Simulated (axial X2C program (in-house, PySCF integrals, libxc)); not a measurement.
## Relativistic diatomic calculation, with input and output: McC⁻

- system: McC⁻, single determinant with Ω = 0.
- method: PBE0, two-component X2C with atomic mean-field Coulomb and Gaunt terms, Mc dyall-acv3z, C dyall-av3z (cores contracted) (axial X2C program (in-house, PySCF integrals, libxc))

## The input
```
{"zs": [115, 6], "q": -1, "bas": ["dyall-acv3z", "dyall-av3z"], "levels": ["PBE0", "HF", "BLYP"], "cc": true, "r0": 2.29, "thr": -1.0, "nmax": 90, "npts": 10, "nst": 2, "ntry": 6}
```

The line is the task of a batch: nuclear charges, charge, bases, the levels to run, a first guess of the distance and further settings. This report covers PBE0 with spin-orbit coupling. The log is that of the reference distance 2.2 Å, started from orbitals converged before.

Hardware: 1 thread of Arm Neoverse N1, 16 GiB of memory available, shared host.

Launched within a batch (the task file carries these settings):
```bash
python <driver script> task.json out
```

## Log
```
two-component X2C + atomic mean field  PBE0
basis functions 256  fitting functions 1272  grid points 5080
iter        total energy     max residual
   1     -50908.490900812     1.70e-05
   2     -50908.490900775     7.01e-05
   3     -50908.490900818     3.73e-06
   4     -50908.490900819     3.06e-06
converged
one-electron -68457.61220314  Coulomb 18222.24743147  exact exchange -188.04749448  xc functional -582.26811419  nuclear repulsion 165.96921615  atomic mean-field constant -68.77973663
```

## The points of the curve

| R (Å) | E (hartree) | dipole (D; origin at the first atom, positive when the second is positive) | highest filled (eV) | lowest empty (eV) |
| --- | --- | --- | --- | --- |
| 1.914 | −50908.465301 | −5.90 | 0.09 | 2.48 |
| 2.002 | −50908.480411 | −6.29 | 0.05 | 2.47 |
| 2.068 | −50908.486773 | −6.56 | 0.03 | 2.45 |
| 2.134 | −50908.490011 | −6.83 | 0.02 | 2.44 |
| 2.200 | −50908.490901 | −7.08 | 0.05 | 2.42 |
| 2.277 | −50908.489765 | −7.38 | 0.10 | 2.40 |
| 2.354 | −50908.486969 | −7.67 | 0.16 | 2.38 |
| 2.453 | −50908.481762 | −8.05 | 0.21 | 2.35 |
| 2.574 | −50908.473952 | −8.50 | 0.26 | 2.31 |
| 2.750 | −50908.461412 | −9.12 | 0.32 | 2.25 |

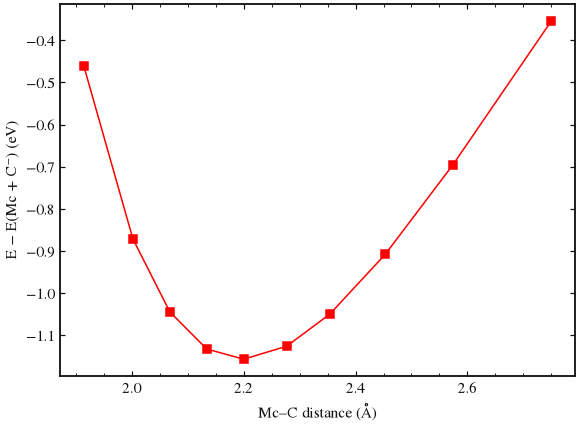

Figure 1. Energy at 10 bond lengths, for one set of occupations held fixed; the line joins the points. A polynomial of degree 6 through 9 points gives rₑ = 2.197 Å, ωₑ = 508.8 cm⁻¹, ωₑxₑ = 3.0 cm⁻¹ and Bₑ = 0.3030 cm⁻¹. The minimum lies 1.16 eV below Mc + C⁻, each computed as one determinant at the same level.

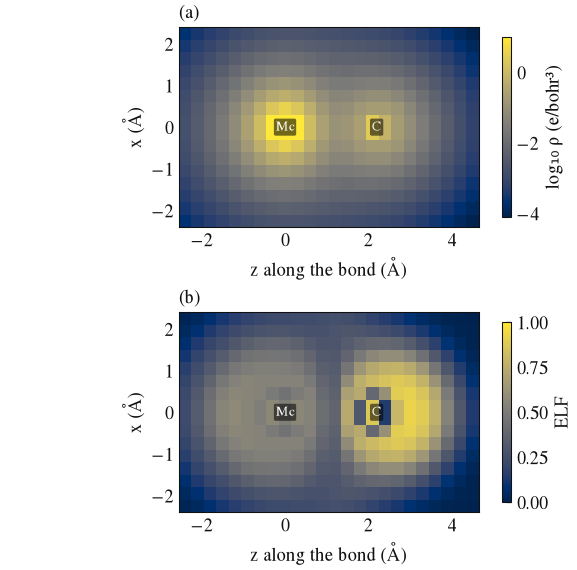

Figure 2. (a) electron density on a logarithmic scale; (b) electron localisation function, in a plane that holds the axis, at 2.20 Å, on points 0.3 Å apart (one half computed, the other mirrored); the structure near the nuclei is finer than these points.

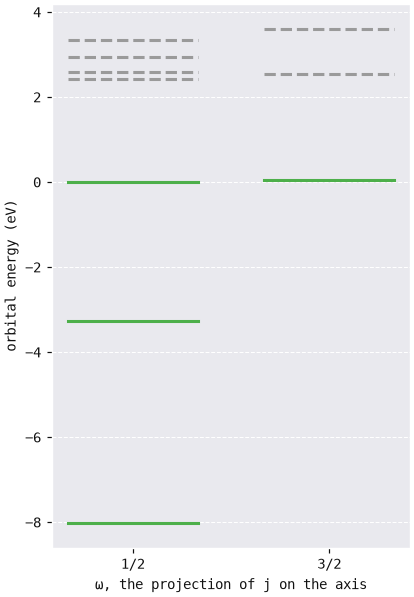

Figure 3. Orbital energies near the frontier at 2.20 Å, filled (solid) and empty (dashed); the Kramers partners at −ω are degenerate and not drawn. The highest filled spinor (3/2; 64 % C p, 31 % Mc p) lies at 0.05 eV, the lowest empty one (1/2; 70 % Mc p, 26 % Mc s) at 2.42 eV. A filled level above zero is held only by the finite basis .

## Results in brief

| quantity | value |
| --- | --- |
| outcome | converged; a filled level lies above zero |
| bond length rₑ | 2.197 Å |
| ωₑ | 508.8 cm⁻¹ |
| energy at the minimum | −50908.49090 hartree |
| depth below the fragments | 1.16 eV |
| wall time | 20 s |
| peak memory | 0.77 GiB |

## Remarks

The highest filled level (PBE0, up to 0.32 eV) lies above zero. That is common for anions, where the functional's self-interaction leaves the outer electrons unbound; only the finite basis holds them, so such levels depend on it.
